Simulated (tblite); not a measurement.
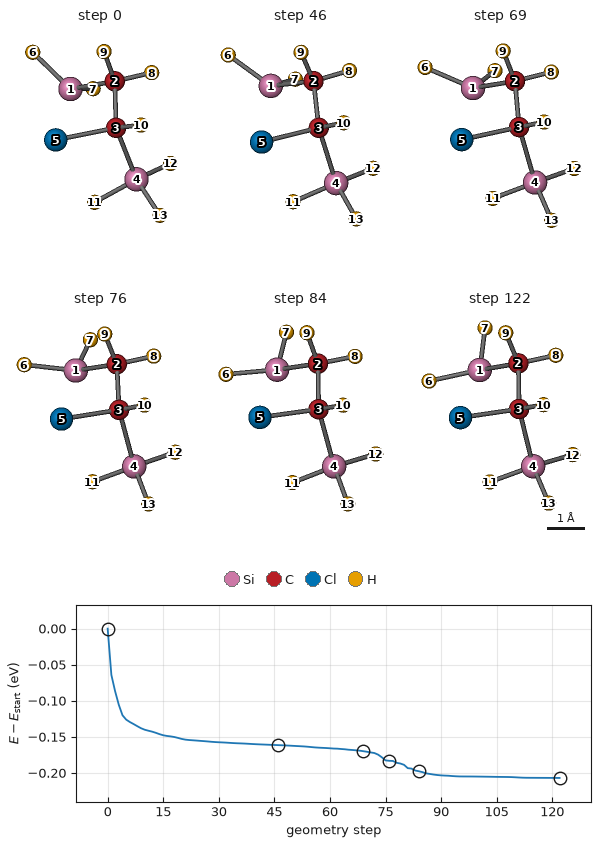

Frames of a relaxation of C$_{2}$H$_{8}$ClSi$_{2}$ (multiplicity 2), marked on the history of the run. A ball-and-stick model, seen from a free direction.

Level of theory: tblite, GFN2-xTB geometry optimisation, gas phase. 

Q: Describe the path.

A: The atom that moves furthest after the best rigid fit is H6 (1.27 Å). Largest moves by element: H 1.27 Å, Si 0.36 Å, Cl 0.25 Å, C 0.13 Å. Among the contacts that change: Si1–Cl5 3.109 → 3.453 Å, Si1–Si4 3.284 → 3.346 Å, C3–Si4 1.870 → 1.915 Å, Si1–C2 1.865 → 1.900 Å. Among the angles between lasting bonds that change: Cl5–C3–H10 110.7° → 104.3°, C2–Si1–H6 109.3° → 114.5°, Si1–C2–C3 108.0° → 112.5°. Groups turn about Si1–C2 by about 60°. After 122 geometry steps the energy has fallen by 0.207 eV. From step 0 to 46: H7 moves most (0.27 Å), energy −0.161 eV. From step 46 to 69: H6 moves most (0.36 Å), energy −0.008 eV. From step 69 to 76: H7 moves most (0.41 Å), energy −0.013 eV. From step 76 to 84: H6 moves most (0.26 Å), energy −0.014 eV. From step 84 to 122: H6 moves most (0.23 Å), energy −0.009 eV.

| step | E − E(0), eV |
| --- | --- |
| 0 | 0.0000 |
| 1 | -0.0641 |
| 2 | -0.0865 |
| 3 | -0.1054 |
| 4 | -0.1200 |
| 5 | -0.1261 |
| 6 | -0.1294 |
| 7 | -0.1322 |
| 8 | -0.1352 |
| 9 | -0.1380 |
| 10 | -0.1401 |
| 16 | -0.1487 |
| 22 | -0.1543 |
| 28 | -0.1567 |
| 34 | -0.1586 |
| 39 | -0.1598 |
| 45 | -0.1612 |
| 51 | -0.1626 |
| 57 | -0.1649 |
| 63 | -0.1667 |
| 69 | -0.1698 |
| 75 | -0.1825 |
| 81 | -0.1933 |
| 87 | -0.2013 |
| 93 | -0.2042 |
| 98 | -0.2049 |
| 104 | -0.2053 |
| 110 | -0.2059 |
| 116 | -0.2067 |
| 122 | -0.2069 |

Timing: the GFN2-xTB geometry optimisation behind this (13 atoms in its input) took 0.66 s of wall time on one thread of Arm Neoverse V2, with a peak memory of 0.18 GiB. The host was shared with other jobs, which can slow a run.
